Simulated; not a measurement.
# (CaO)2(NaF)2 [001] superlattice, started as rocksalt type: phonon inputs changed

Which inputs matter for the phonons of (CaO)2(NaF)2 [001] superlattice, started as rocksalt type, and which break the run?

Program: an electronic-structure code. Level of theory: DFT PBEsol, scalar-relativistic, plane waves, PAW. Results are calculated unless marked as measured.

The structure was built from a prototype and need not be the compound's stable phase.

## 1. Set-up

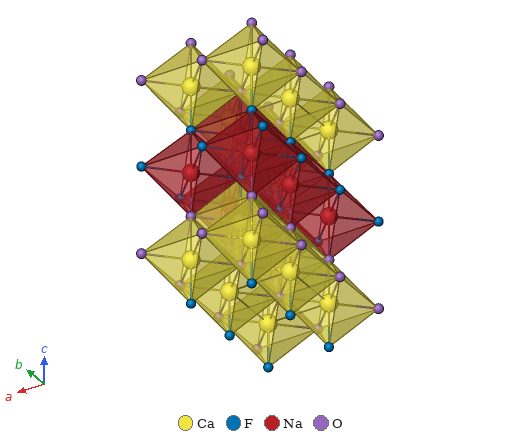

Start, viewed from a free direction; calcium yellow, fluorine blue, sodium red, oxygen purple. 1×2×1 cells are drawn. Some periodic images of atoms are drawn too.

Structure file:

```cif
data_structure
_symmetry_space_group_name_H-M 'P 1'
_symmetry_Int_Tables_number 1
_cell_length_a 3.3337
_cell_length_b 3.3337
_cell_length_c 9.4357
_cell_angle_alpha 90.000
_cell_angle_beta 90.000
_cell_angle_gamma 90.000
_cell_volume 104.87
loop_
_atom_site_label
_atom_site_type_symbol
_atom_site_fract_x
_atom_site_fract_y
_atom_site_fract_z
_atom_site_occupancy
Ca1 Ca 0.00000 0.00000 0.99966 1
Ca2 Ca 0.50000 0.50000 0.25034 1
F3 F 0.50000 0.50000 0.50393 1
F4 F 0.00000 0.00000 0.74607 1
Na5 Na 0.00000 0.00000 0.50140 1
Na6 Na 0.50000 0.50000 0.74860 1
O7 O 0.50000 0.50000 0.00097 1
O8 O 0.00000 0.00000 0.24903 1
```

## 2. Modes at Γ

The cell comes from relaxations at this level that are not shown. The zone centre is the only wavevector solved here; it holds the modes that light can see, as far as symmetry allows. The response to a homogeneous field gives the Born charges and the dielectric tensor, and its change with displacement the Raman tensors.

File input.yaml:

```yaml
crystal:
  lattice:
    - [2.3573129767, 2.3573129767, 0.0]
    - [-2.3573129767, 2.3573129767, 0.0]
    - [0.0, 0.0, 9.4357373777]
  atoms:
    - { symbol: Ca, position: [0.0, 0.0, -0.0003448902] }
    - { symbol: Ca, position: [0.5, 0.5, 0.2503448902] }
    - { symbol: F, position: [0.5, 0.5, 0.5039318005] }
    - { symbol: F, position: [0.0, 0.0, 0.7460681995] }
    - { symbol: Na, position: [0.0, 0.0, 0.5014037179] }
    - { symbol: Na, position: [0.5, 0.5, 0.7485962821] }
    - { symbol: O, position: [0.5, 0.5, 0.0009710894] }
    - { symbol: O, position: [0.0, 0.0, 0.2490289106] }
kpoints:
  mp_grid: { grid: [8, 8, 2] }
hamiltonian:
  xc: pbesol
scf:
  occupations: { method: fixed }
output:
  eigenvalues: true
phonons:
  method: dfpt
  dielectric: true
  rigid_motions: translations
  raman: true
```

Launch:

```
> dft run input.yaml --threads 8 --pin off --max-ram 14336MiB --backend cpu --events-out ev --progress --plain --runs-dir out
```

Numbers of over 12 decimals in the logs are rounded to 6 here.

The log of the run:

```text
Engine: dft, x86_64-unknown-linux-gnu
Pseudopotentials: kind: paw
Pseudopotential: Ca, paw, valence charge 10, recommended cutoff 420 eV (normal), Ca.paw
Pseudopotential: F, paw, valence charge 7, recommended cutoff 420 eV (normal), F.paw
Pseudopotential: Na, paw, valence charge 9, recommended cutoff 420 eV (normal), Na.paw
Pseudopotential: O, paw, valence charge 6, recommended cutoff 420 eV (normal), O.paw
Functional definition: PBEsol
  exchange = pbesol_x
  correlation = pbesol_c
Crystal: 8 atoms, lattice volume = 104.867 Å³
Basis set: ecut = 420 eV, 2063 PW (Γ), exchange–correlation on 48×48×128 points (8 copies of the dense FFT grid, shifted against one another)
Bands: 40, of which v1, the nominal top of the filled ones, is band 32 counted from 1 (31 counted from 0)
Symmetry: 16 space group operations
k-points: 42 of 128 (irreducible under 2 space group operations, time reversal used)
Non-local potential: Ca, projectors of the file, l = 0: 3, l = 1: 2, l = 2: 2
Non-local potential: F, projectors of the file, l = 0: 2, l = 1: 2, l = 2: 1
Non-local potential: Na, projectors of the file, l = 0: 3, l = 1: 2, l = 2: 1
Non-local potential: O, projectors of the file, l = 0: 2, l = 1: 2, l = 2: 1
PAW form: soft (Blöchl's): semilocal exchange-correlation on the pseudo side does not see the compensation charge
PAW frozen core: Ca, regenerated for the run's functional, and the local potential with it (the file was generated under x = pbe(κ = 0.804, μ = 0.219515), c = pbe(β = 0.066725))
PAW frozen core: F, regenerated for the run's functional, and the local potential with it (the file was generated under x = pbe(κ = 0.804, μ = 0.219515), c = pbe(β = 0.066725))
PAW frozen core: Na, regenerated for the run's functional, and the local potential with it (the file was generated under x = pbe(κ = 0.804, μ = 0.219515), c = pbe(β = 0.066725))
PAW frozen core: O, regenerated for the run's functional, and the local potential with it (the file was generated under x = pbe(κ = 0.804, μ = 0.219515), c = pbe(β = 0.066725))
PAW one-centre angular grid: Ca, 110 points (default); XC on 64 Gauss nodes
PAW one-centre angular grid: F, 110 points (default); XC on 64 Gauss nodes
PAW one-centre angular grid: Na, 110 points (default); XC on 64 Gauss nodes
PAW one-centre angular grid: O, 110 points (default); XC on 64 Gauss nodes
Initial density: superposition of atomic densities (neutral atoms: chi_scale 0, normalization atom), corrected by the library's trained network
Initial wavefunctions: pseudopotential atomic-orbital guess
Functional: x = pbesol(κ = 0.804, μ = 0.123457), c = pbesol(β = 0.046)
SCF iter   1: F=—  HF=-9273.900315 eV  |F-HF|=—  |Δ(HF+E_count)|=         —  Δρ=1.34e-2  dr2=1.49e-1  ethr=1.77e-3  ⟨swp⟩=4.9  Hψ=6571  notcnv=0  defer=223
preconditioner: auto → Resta (q_TF=auto, 2.513 Å⁻¹)  ε∞=3.0  [insulator: Δε(μ)=3.369 eV  Ē_g=19.334 eV  n_scr=26 (ndim 8)  ℏωp=27.1 eV  f_vac=0.046  ε∞_Penn≈3.0]
SCF iter   2: F=—  HF=-9273.862207 eV  |F-HF|=—  |Δ(HF+E_count)|=   3.81e-2  Δρ=4.02e-3  dr2=1.07e-2  ethr=2.33e-4  ⟨swp⟩=2.0  Hψ=2688  notcnv=0  defer=250
SCF iter   3: F=—  HF=-9273.859695 eV  |F-HF|=—  |Δ(HF+E_count)|=   2.51e-3  Δρ=1.09e-3  dr2=1.35e-3  ethr=1.68e-5  ⟨swp⟩=2.0  Hψ=2251  notcnv=0  defer=252
SCF iter   4: F=—  HF=-9273.859551 eV  |F-HF|=—  |Δ(HF+E_count)|=   1.44e-4  Δρ=5.40e-4  dr2=2.90e-4  ethr=2.12e-6  ⟨swp⟩=2.9  Hψ=2823  notcnv=0  defer=252
SCF iter   5: F=—  HF=-9273.859513 eV  |F-HF|=—  |Δ(HF+E_count)|=   3.72e-5  Δρ=1.52e-4  dr2=2.47e-5  ethr=4.53e-7  ⟨swp⟩=2.0  Hψ=2091  notcnv=0  defer=227
SCF iter   6: F=—  HF=-9273.859521 eV  |F-HF|=—  |Δ(HF+E_count)|=   7.42e-6  Δρ=4.36e-5  dr2=1.94e-6  ethr=3.85e-8  ⟨swp⟩=2.0  Hψ=2042  notcnv=0  defer=142
SCF iter   7: F=—  HF=-9273.859519 eV  |F-HF|=—  |Δ(HF+E_count)|=   1.41e-6  Δρ=8.41e-6  dr2=6.60e-8  ethr=3.03e-9  ⟨swp⟩=2.0  Hψ=2221  notcnv=0  defer=111
SCF iter   8: F=—  HF=-9273.859519 eV  |F-HF|=—  |Δ(HF+E_count)|=   5.17e-8  Δρ=1.75e-6  dr2=2.99e-9  ethr=1.03e-10  ⟨swp⟩=2.0  Hψ=2655  notcnv=0  defer=111
SCF iter   9: F=—  HF=-9273.859519 eV  |F-HF|=—  |Δ(HF+E_count)|=   1.88e-9  Δρ=4.42e-7  dr2=1.61e-10  ethr=4.67e-12  ⟨swp⟩=2.0  Hψ=2730  notcnv=0  defer=111
SCF iter  10: F=-9273.859519 eV  HF=-9273.859519 eV  |F-HF|=5.46e-12  |Δ(HF+E_count)|=  5.46e-11  Δρ=8.06e-8  dr2=6.20e-12  ethr=1.00e-12  ⟨swp⟩=14.0  Hψ=11080  notcnv=0
SCF 1 converged in 10 iterations: F = -9273.859519 eV  dr2 = 6.20e-12
  greatest PAW one-centre occupation: 0.999 electrons in one spin orbital (limit 2), on the Na atom at site 5 (counted from 0), in its partial waves of l = 0
DFPT response loops at Γ: preconditioner auto → Resta (q_TF=auto, 2.513 Å⁻¹)  ε∞=4.2 (no band partly filled); β = 1.00, the filter's whole step (`scf.mixing.beta` (0.50) is not read by the response loops at its default; to damp them type it under 1.00, their step now; it binds the ground state too); Broyden in place of MSR1
── the response to a field inside a basis, on 8×8×4 k-points: an SCF that follows is theirs, and a resumed run solves both again ──
Bands: 33, of which v1, the nominal top of the filled ones, is band 32 counted from 1 (31 counted from 0)
k-points: 20 of 256
Initial density: handed on by an earlier stage of this run
Initial wavefunctions: pseudopotential atomic-orbital guess (no wavefunctions were taken with the density)
Eigensolver: Dense (20 Hₖ)
SCF iter   1: F=—  HF=-9273.759982 eV  |F-HF|=—  |Δ(HF+E_count)|=         —  Δρ=4.99e-4  dr2=7.43e-5  ethr=1.00e-1
preconditioner: auto → Resta (q_TF=auto, 2.513 Å⁻¹)  ε∞=3.4  [insulator: Δε(μ)=3.762 eV  Ē_g=17.642 eV  n_scr=26 (ndim 8)  ℏωp=27.1 eV  f_vac=0.042  ε∞_Penn≈3.4]
SCF iter   2: F=—  HF=-9273.760005 eV  |F-HF|=—  |Δ(HF+E_count)|=   2.34e-5  Δρ=1.93e-4  dr2=2.02e-5  ethr=1.16e-7
SCF iter   3: F=—  HF=-9273.760015 eV  |F-HF|=—  |Δ(HF+E_count)|=   1.01e-5  Δρ=1.09e-4  dr2=4.25e-6  ethr=3.16e-8
SCF iter   4: F=—  HF=-9273.760019 eV  |F-HF|=—  |Δ(HF+E_count)|=   3.97e-6  Δρ=3.01e-5  dr2=7.06e-7  ethr=6.65e-9
SCF iter   5: F=—  HF=-9273.760019 eV  |F-HF|=—  |Δ(HF+E_count)|=   1.51e-7  Δρ=6.60e-6  dr2=2.37e-8  ethr=1.10e-9
SCF iter   6: F=—  HF=-9273.760019 eV  |F-HF|=—  |Δ(HF+E_count)|=   3.39e-8  Δρ=9.44e-7  dr2=8.60e-10  ethr=3.70e-11
SCF iter   7: F=-9273.760019 eV  HF=-9273.760019 eV  |F-HF|=2.00e-11  |Δ(HF+E_count)|=   1.10e-9  Δρ=1.64e-7  dr2=3.08e-11  ethr=1.34e-12
SCF 1 converged in 7 iterations: F = -9273.760019 eV  dr2 = 3.08e-11
[...]
ASR residual per site (eV/Å²): 3.39e-4 3.39e-4 1.37e-4 1.37e-4 3.62e-4 3.62e-4 3.03e-4 3.03e-4
  Γ frequencies (cm⁻¹): 0.00 0.00 0.00 117.33 117.33 120.85 120.85 177.96 177.96 207.06 214.51 214.51 218.71 222.73 222.73 252.09 275.00 298.64 298.64 307.66 307.66 319.58 420.20 440.98
  ε∞ (high-frequency dielectric tensor):
        2.939060    -0.000000    -0.000000
       -0.000000     2.939060     0.000000
       -0.000000     0.000000     2.574808
  ε⁰ (static dielectric tensor: ions relaxed, cell fixed):
       10.597818    -0.000000     0.000000
       -0.000000    10.597818     0.000000
        0.000000     0.000000     7.733765
  ε⁰ − ε∞ (ionic part):
        7.658758    -0.000000     0.000000
       -0.000000     7.658758     0.000000
        0.000000     0.000000     5.158957
  softest optical mode at Γ: 117.33 cm⁻¹; the repairs (sum rule, projections) moved no ω² at Γ by more than (2.76 cm⁻¹)²
  Born effective charges Z* (e; rows j = field, columns β = displacement):
    site 0:
         2.40969   -0.00000   -0.00000
         0.00000    2.40969    0.00000
        -0.00000    0.00000    1.71676
    site 1:
         2.40969   -0.00000   -0.00000
         0.00000    2.40969    0.00000
        -0.00000    0.00000    1.71676
    site 2:
        -1.01546   -0.00000   -0.00000
         0.00000   -1.01546    0.00000
         0.00000   -0.00000   -1.48602
    site 3:
        -1.01546   -0.00000    0.00000
         0.00000   -1.01546   -0.00000
         0.00000    0.00000   -1.48602
    site 4:
         1.01395   -0.00000   -0.00000
        -0.00000    1.01395    0.00000
        -0.00000    0.00000    1.23820
    site 5:
         1.01395   -0.00000   -0.00000
         0.00000    1.01395    0.00000
        -0.00000    0.00000    1.23820
    site 6:
        -2.40818    0.00000    0.00000
        -0.00000   -2.40818   -0.00000
         0.00000   -0.00000   -1.46894
    site 7:
        -2.40818    0.00000    0.00000
        -0.00000   -2.40818   -0.00000
         0.00000   -0.00000   -1.46894
  Z* charge neutrality: 1.036e-2 e pre-enforcement
  solved inside a basis spanned on kpoints, on 8×8×4 k-points: ε∞ is read to err by 8.5e-3, Z* by 1.2e-2 e (field_mesh: kpoints solves on kpoints); Z* is corrected for what the basis lacks
  Raman tensors (in the event stream and the table raman_tensors.tsv): an entry may err by 5.9e-2 Å², one of the second-order susceptibility by 6.3e-19 pm/V (basis, points and sum rule); their sum over the sites missed zero by 2.220e-16 Å² ahead of its enforcement
  optical modes at Γ without the LO–TO term, one row a degenerate level:
      ω (cm⁻¹)  modes    IR ((D/Å)²/amu)  static Raman (Å⁴/amu)  depolarisation
        117.33      2             0.0539                 0.0000               —
        120.85      2             0.0000                 0.1190           0.750
        177.96      2             0.0000                 0.0415           0.750
        207.06      1             0.1884                 0.0000               —
        214.51      2            11.6354                 0.0000               —
        218.71      1             0.0000                 3.8051           0.027
        222.73      2             0.0000                 0.2932           0.750
        252.09      1            14.8560                 0.0000               —
        275.00      1             0.0000                 1.3777           0.124
        298.64      2            44.2675                 0.0000               —
        307.66      2             0.0000                 0.0019           0.750
        319.58      1             0.0000                 1.9822           0.034
        420.20      1             0.0000                 3.8940           0.463
        440.98      1             3.0121                 0.0000               —
  optical modes at Γ + LO–TO along q̂ = [1.0000, 0.0000, 0.0000]:
      ω (cm⁻¹)  modes    IR ((D/Å)²/amu)  static Raman (Å⁴/amu)  depolarisation
        117.33      1             0.0269                 0.0000               —
        117.51      1             0.0015                 0.0000               —
        120.85      2             0.0000                 0.1190           0.750
        177.96      2             0.0000                 0.0415           0.750
        207.06      1             0.1884                 0.0000               —
        214.51      1             5.8177                 0.0000               —
        218.71      1             0.0000                 3.8051           0.027
        222.73      2             0.0000                 0.2932           0.750
        231.53      1             0.1765                 0.0000               —
        252.09      1            14.8560                 0.0000               —
        275.00      1             0.0000                 1.3777           0.124
        298.64      1            22.1337                 0.0000               —
        307.66      2             0.0000                 0.0019           0.750
        319.58      1             0.0000                 1.9822           0.034
        420.20      1             0.0000                 3.8940           0.463
        440.98      1             3.0121                 0.0000               —
        524.56      1            27.8004                 0.0000               —
  optical modes at Γ + LO–TO along q̂ = [0.0000, 1.0000, 0.0000]:
      ω (cm⁻¹)  modes    IR ((D/Å)²/amu)  static Raman (Å⁴/amu)  depolarisation
        117.33      1             0.0269                 0.0000               —
        117.51      1             0.0015                 0.0000               —
        120.85      2             0.0000                 0.1190           0.750
        177.96      2             0.0000                 0.0415           0.750
        207.06      1             0.1884                 0.0000               —
        214.51      1             5.8177                 0.0000               —
        218.71      1             0.0000                 3.8051           0.027
        222.73      2             0.0000                 0.2932           0.750
        231.53      1             0.1765                 0.0000               —
        252.09      1            14.8560                 0.0000               —
        275.00      1             0.0000                 1.3777           0.124
        298.64      1            22.1337                 0.0000               —
        307.66      2             0.0000                 0.0019           0.750
        319.58      1             0.0000                 1.9822           0.034
        420.20      1             0.0000                 3.8940           0.463
        440.98      1             3.0121                 0.0000               —
        524.56      1            27.8004                 0.0000               —
  optical modes at Γ + LO–TO along q̂ = [0.0000, 0.0000, 1.0000]:
      ω (cm⁻¹)  modes    IR ((D/Å)²/amu)  static Raman (Å⁴/amu)  depolarisation
        117.33      2             0.0539                 0.0000               —
        120.85      2             0.0000                 0.1190           0.750
        177.96      2             0.0000                 0.0415           0.750
        207.58      1             0.0039                 0.0000               —
        214.51      2            11.6354                 0.0000               —
        218.71      1             0.0000                 3.8051           0.027
        222.73      2             0.0000                 0.2932           0.750
        275.00      1             0.0000                 1.3777           0.124
        298.64      2            44.2675                 0.0000               —
        307.66      2             0.0000                 0.0019           0.750
        319.58      1             0.0000                 1.9822           0.034
        379.56      1             4.5845                 0.0000               —
        420.20      1             0.0000                 3.8940           0.463
        506.32      1            13.4681                 0.0000               —
[key lines of the parts left out:]
SCF converged after 10 iterations
Free energy (F): -9273.859519 eV
Fermi energy:    5.969085 eV
```

The job ended after 52 s (8 threads of Intel Xeon 6975P-C (Granite Rapids), shared host; peak memory 2.9 GiB; 5.8 min of CPU time).

A gap read on the k-mesh alone can miss the band edges.

This step gave:

```yaml
gap_on_the_k_mesh: 3.473 eV
volume_per_atom: 13.11 Å³
sum_rule_residual_before_enforcement: 3.62e-4 eV/Å²
miss_of_the_charge_sum_rule: 0.01036 e
estimated_error_of_the_dielectric_tensor: 0.008496
estimated_error_of_the_born_charges: 0.01243 e
point_group: 4/mmm
highest_optical_mode_at_the_zone_centre_no_lo_to_term: 441.0 cm⁻¹
lowest_optical_zone_centre_mode: 117.3 cm⁻¹
mean_high_frequency_dielectric_constant: 2.818
largest_born_charge_third_of_the_trace: 2.179 e
mean_static_dielectric_constant: 9.643
top_of_the_zone_centre_spectrum_with_the_field: 524.6 cm⁻¹
```

Without the LO-TO term. Patterns of degenerate modes are one choice out of their space. The modes at Γ (shares of kinetic energy by element, %):

| mode | frequency (cm⁻¹) | symmetry | Ca % | F % | Na % | O % |
| --- | --- | --- | --- | --- | --- | --- |
| 1 | 0.0 | acoustic | 41 | 19 | 23 | 16 |
| 2 | 0.0 | acoustic | 41 | 19 | 23 | 16 |
| 3 | 0.0 | acoustic | 41 | 19 | 23 | 16 |
| 4 | 117.3 | Eu | 33 | 24 | 33 | 10 |
| 5 | 117.3 | Eu | 33 | 24 | 33 | 10 |
| 6 | 120.8 | Eg | 12 | 33 | 50 | 4 |
| 7 | 120.8 | Eg | 12 | 33 | 50 | 4 |
| 8 | 178.0 | Eg | 68 | 6 | 11 | 15 |
| 9 | 178.0 | Eg | 68 | 6 | 11 | 15 |
| 10 | 207.1 | A2u | 34 | 24 | 33 | 9 |
| 11 | 214.5 | Eu | 0 | 56 | 44 | 0 |
| 12 | 214.5 | Eu | 0 | 56 | 44 | 0 |
| 13 | 218.7 | A1g | 24 | 22 | 47 | 7 |
| 14 | 222.7 | Eg | 0 | 61 | 39 | 0 |
| 15 | 222.7 | Eg | 0 | 61 | 39 | 0 |
| 16 | 252.1 | A2u | 4 | 47 | 38 | 10 |
| 17 | 275.0 | A1g | 49 | 3 | 46 | 3 |
| 18 | 298.6 | Eu | 26 | 0 | 0 | 74 |
| 19 | 298.6 | Eu | 26 | 0 | 0 | 74 |
| 20 | 307.7 | Eg | 19 | 0 | 0 | 80 |
| 21 | 307.7 | Eg | 19 | 0 | 0 | 80 |
| 22 | 319.6 | A1g | 7 | 67 | 4 | 22 |
| 23 | 420.2 | A1g | 20 | 8 | 4 | 68 |
| 24 | 441.0 | A2u | 21 | 10 | 5 | 64 |

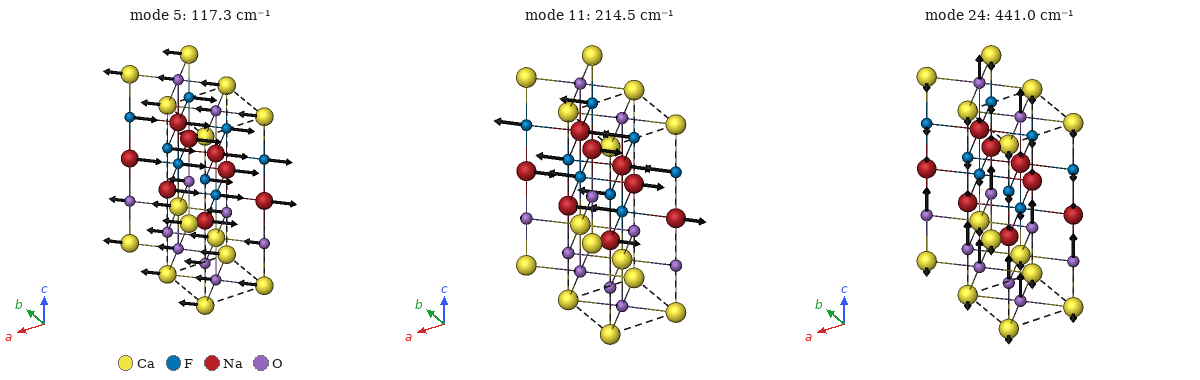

Displacement patterns of modes 5, 11 and 24 at Γ; arrows are exaggerated. 1×2×1 cells are drawn. Some periodic images of atoms are drawn too.

Before it was imposed, the acoustic sum rule was missed by 3.6e-4 eV/Å² and the charge sum rule by 0.010 e. Small misses are needed for a sound result but don't prove that mesh and cutoff are converged. The lowest optical mode is real, 117 cm⁻¹.

(Part 1 of 2 ends here.)

[Logs are printed without paths, hosts, clocks, repeated set-up lines and the standing remarks that a program may print on its own settings, such as how far it seeks lower states.]

[Hosts, paths, dates, database ids (printed as entryN), source tags and the programs' standing remarks are cut or masked in the printed files.]
